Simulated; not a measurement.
# YS: single-point calculation

The run: single-point calculation of YS (F-43m, 2 atoms in the cell). Method and program: DFT PBE, scalar-relativistic, plane waves, PAW, no spin polarisation.

The structure was built on a prototype by a generator; it need not be a known phase. It belongs to a series of runs on one base structure; here: volume 27.524 Å³/atom. Figures and captions count atoms from 1; the log counts them from 0 in places.

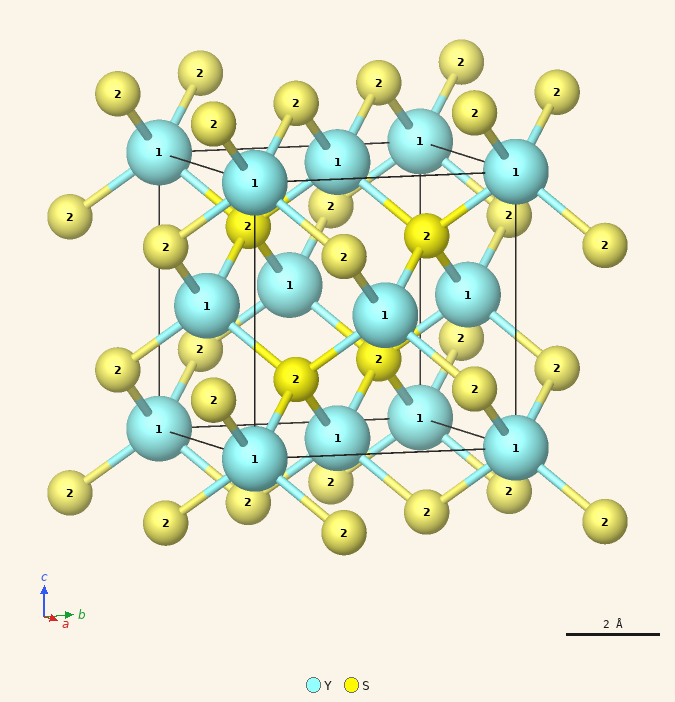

The structure as given in the input (ball-and-stick view of the cell 4 times as large as that of the calculation, set on its symmetry axes, seen slightly off an axis; neighbours outside the cell are drawn fainter; atoms are numbered from 1 in the order of the input). An atom can appear more than once, as a periodic image.

Input
```yaml
crystal:
  lattice:
    - [0.0, 3.0192779828, 3.0192779828]
    - [3.0192779828, 0.0, 3.0192779828]
    - [3.0192779828, 3.0192779828, 0.0]
  atoms:
    - { symbol: "Y", position: [0.0, 0.0, 0.0] }
    - { symbol: S, position: [0.25, 0.25, 0.25] }
basis:
  ecutwfc: 420
  ecutrho_ratio: 4
kpoints:
  mp_grid: { grid: [10, 10, 10] }
hamiltonian:
  xc: pbe
scf:
  occupations: { method: gaussian, width: 0.05 }
output:
  forces: true
  stress: true
  eigenvalues: true
```

Hardware: 2 threads of Arm Neoverse V2, 24 GiB of memory available, shared host.

Launch command:
```bash
dft run input.yaml --threads 2 --pin off --max-ram 2662MiB --backend cpu --events-out ev --progress --plain --runs-dir out
```

Output
```
Engine: dft, aarch64-unknown-linux-gnu
Pseudopotentials: kind: paw
Pseudopotential: Y, paw, valence charge 11, recommended cutoff 420 eV (normal), Y.paw
Pseudopotential: S, paw, valence charge 6, recommended cutoff 420 eV (normal), S.paw
Functional definition: PBE
  parameter kappa = 0.804
  parameter beta = 0.06672455060314922
  exchange = pbe_x(kappa = kappa, mu = beta*pi^2/3)
  correlation = pbe_c(beta = beta)
Crystal: 2 atoms, lattice volume = 55.048 Å³
Basis set: ecut = 420 eV, 1067 PW (Γ), exchange–correlation on 60×60×60 points (8 copies of the dense FFT grid, shifted against one another)
Bands: 13, of which v1, the nominal top of the filled ones, is band 9 counted from 1 (8 counted from 0)
Symmetry: 24 space group operations
Space group: F-43m (ITA 216), of the structure as read, at distance tolerance 3.8e-5 Å
k-points: 47 of 1000 (time reversal used)
Non-local potential: Y, projectors of the file, l = 0: 3, l = 1: 2, l = 2: 2, l = 3: 1
Non-local potential: S, projectors of the file, l = 0: 2, l = 1: 2, l = 2: 2
PAW form: soft (Blöchl's): semilocal exchange-correlation on the pseudo side does not see the compensation charge
PAW one-centre angular grid: Y, 590 points (default); XC on 64 Gauss nodes
PAW one-centre angular grid: S, 110 points (default); XC on 64 Gauss nodes
Initial density: superposition of atomic densities (neutral atoms: chi_scale 0, normalization atom), corrected by the library's trained network
Initial wavefunctions: pseudopotential atomic-orbital guess
Functional: x = pbe(κ = 0.804, μ = 0.2195149727645171), c = pbe(β = 0.06672455060314922)
SCF iter   1: F=—  HF=-4753.951714 eV  |F-HF|=—  |Δ(HF+E_count)|=         —  Δρ=3.46e-3  dr2=7.89e-3  ethr=1.77e-3  ⟨swp⟩=7.3  Hψ=3697  notcnv=0
preconditioner: auto → Kerker (q_TF=auto, 2.243 Å⁻¹)  [metal: Δε(μ)=0.006 eV  Ē_g=8.567 eV  σ=0.050 eV  W_gap=0.07  n_scr=14 (ndim 8)  ℏωp=15.0 eV  f_vac=0.003  D(μ)=1.52/eV (n_scr^D=14)]
SCF iter   2: F=—  HF=-4753.948830 eV  |F-HF|=—  |Δ(HF+E_count)|=   2.88e-3  Δρ=1.68e-3  dr2=1.51e-3  ethr=4.64e-5  ⟨swp⟩=1.7  Hψ=1088  notcnv=0
SCF iter   3: F=—  HF=-4753.948998 eV  |F-HF|=—  |Δ(HF+E_count)|=   1.68e-4  Δρ=3.99e-4  dr2=6.07e-5  ethr=8.91e-6  ⟨swp⟩=2.0  Hψ=783  notcnv=0
SCF iter   4: F=—  HF=-4753.949063 eV  |F-HF|=—  |Δ(HF+E_count)|=   6.48e-5  Δρ=6.85e-5  dr2=3.06e-6  ethr=3.57e-7  ⟨swp⟩=2.2  Hψ=828  notcnv=0
SCF iter   5: F=—  HF=-4753.949064 eV  |F-HF|=—  |Δ(HF+E_count)|=   5.95e-7  Δρ=2.65e-5  dr2=7.17e-7  ethr=1.80e-8  ⟨swp⟩=2.3  Hψ=757  notcnv=0
SCF iter   6: F=-4753.949064 eV  HF=-4753.949064 eV  |F-HF|=4.54e-8  |Δ(HF+E_count)|=   1.20e-7  Δρ=6.57e-6  dr2=3.22e-8  ethr=5.88e-10  ⟨swp⟩=4.9  Hψ=2546  notcnv=0
SCF 1 converged in 6 iterations: F = -4753.949064 eV  dr2 = 3.22e-8
  greatest PAW one-centre occupation: 0.993 electrons in one spin orbital (limit 2), on the Y atom at site 0 (counted from 0), in its partial waves of l = 0
SCF converged after 6 iterations
Free energy (F): -4753.949064 eV
Harris-Foulkes:  -4753.949064 eV  (|F-HF|=4.54e-8)
Internal energy: -4753.947180 eV  (E = F + TS)
E sigma→0 (E₀):  -4753.948122 eV
Entropy (-TS):   -0.001884 eV (-0.942 meV/atom)
Fermi energy:    8.629963 eV
--- Per-component energies (eV) ---
  E_band       = -138.232988
  E_kinetic    = 415.374427
  E_local      = -845.348958  (includes V_loc(G=0)·N_el)
  E_nonlocal   = 78.049936
  E_hartree    = 280.284221
  E_xc         = -272.030148
  E_vxc        = -288.608743  (∫ρ·V_xc dr)
  E_paw        = -3425.812543  (= ΣΔE_a)
  E_vpaw       = -58.268510  (= ΣTr[D̂ρ^β])
  E_aug_tail   = 0.000004  (compensation charges beyond the density's cutoff)
  E_ewald      = -984.464118
  E_smearing   = -0.001884  (= −TS)
  E_closure    = -0.000000  (closes the sum)
  Σ components = -4753.949064   (vs F -4753.949064, Δ=0.00e0)
--- Forces (eV/Å), atoms counted from 1 ---
  atom   1  Y      0.00000000    -0.00000000    -0.00000000
  atom   2  S     -0.00000000     0.00000000    -0.00000000
  max |Σ_I F_I| component: 1.57e-16 eV/Å
--- Stress (GPa, compression-positive) ---
        2.618269      -0.000000      -0.000000
       -0.000000       2.618269       0.000000
       -0.000000       0.000000       2.618269
  P = ⅓ Tr σ = 2.6183 GPa (26.183 kbar)
--- Band table (eV; the first three rows and the last of 47) ---
  k-point 0: bands = ["-34.8162", "-14.8343", "-14.8343", "-14.8343", "-5.7208", "3.7888", "3.7888", "3.7888", "8.3318", "9.9296", "9.9296", "13.0013", "13.0013"]
  k-point 1: bands = ["-34.8153", "-14.8533", "-14.8365", "-14.8365", "-5.6719", "3.6781", "3.8217", "3.8217", "8.6549", "9.8431", "9.8431", "12.8298", "13.1605"]
  k-point 2: bands = ["-34.8132", "-14.9025", "-14.8423", "-14.8423", "-5.5459", "3.4683", "3.9047", "3.9047", "9.3928", "9.7248", "9.7248", "12.4843", "13.2589"]
  k-point 46: bands = ["-34.8045", "-15.0122", "-14.9155", "-14.8915", "-5.0665", "3.3956", "3.9057", "4.5297", "7.8665", "9.3926", "10.9765", "11.5083", "12.6344"]
```

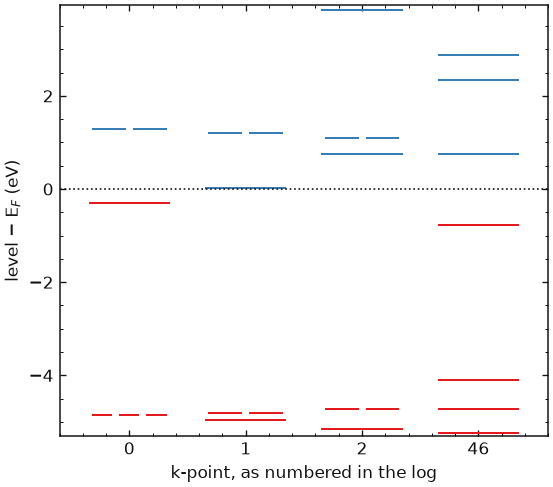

Kohn–Sham levels near the Fermi level (dotted) at the few k-points that the log prints; levels within 0.02 eV of each other stand side by side. The system is metallic on the full mesh.

Key numbers

- outcome: converged
- space group (tolerance 0.01 Å): F-43m (216)
- electrons treated: 17
- free energy: −4753.9491 eV
- Fermi energy: 8.630 eV
- gap on the k-point mesh: none (metallic)
- pressure: 2.62 GPa
- largest force (length of the vector): under 0.001 eV/Å
- wall time: 1.2 s (CPU time 2.2 s)
- peak memory: 0.33 GiB

The cell holds an odd number of electrons but the run has no spin polarisation, so a band is left half filled.
